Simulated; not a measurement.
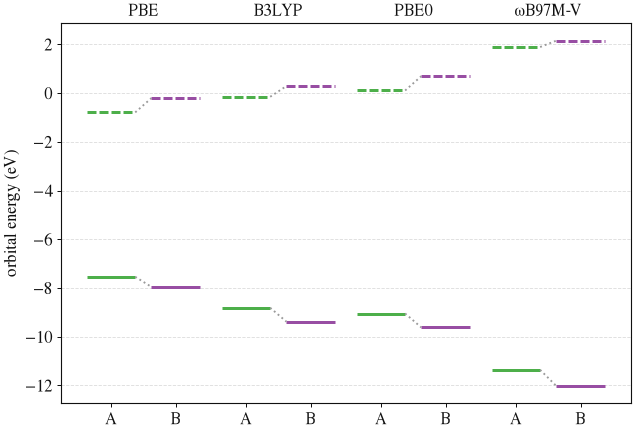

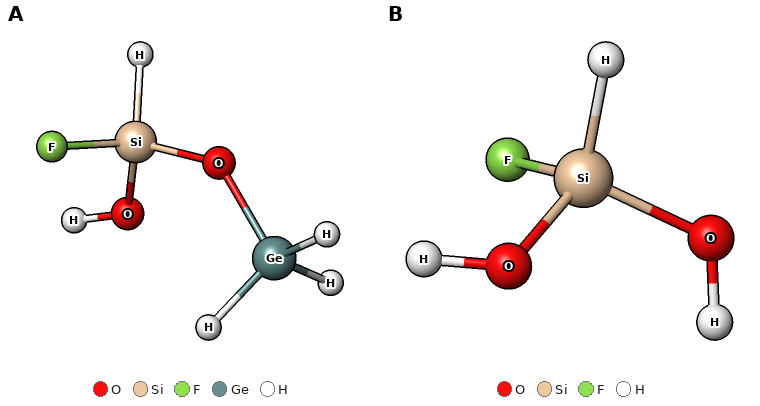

One change: A, GeSiH₅O₂F (SMILES O[Si@@H](F)[O][GeH3]), becomes B, SiH₃O₂F (SMILES O[SiH](O)F). GeH₃ on O is replaced by H. HOMO (solid) and LUMO (dashed) computed in def2-TZVPP at PBE0-D4/def2-TZVP geometries, both minima by their frequencies, gas phase. Empty levels above zero depend strongly on the basis.

**What does the change do to HOMO and LUMO?**

PBE: the HOMO falls by 0.41 eV, the LUMO rises by 0.59 eV, and the separation goes from 6.75 to 7.75 eV. B3LYP: the HOMO falls by 0.57 eV, the LUMO rises by 0.44 eV, and the separation goes from 8.66 to 9.67 eV. PBE0: the HOMO falls by 0.57 eV, the LUMO rises by 0.59 eV, and the separation goes from 9.15 to 10.32 eV. ωB97M-V: the HOMO falls by 0.66 eV, the LUMO rises by 0.26 eV, and the separation goes from 13.25 to 14.18 eV.

**Do the functionals agree on the effect?**

They agree on the direction for both levels; the HOMO shift lies between −0.66 and −0.41 eV and the LUMO shift between 0.26 and 0.59 eV, while the separations themselves differ by up to 6.5 eV between functionals.

Note: one conformer of each flexible molecule.
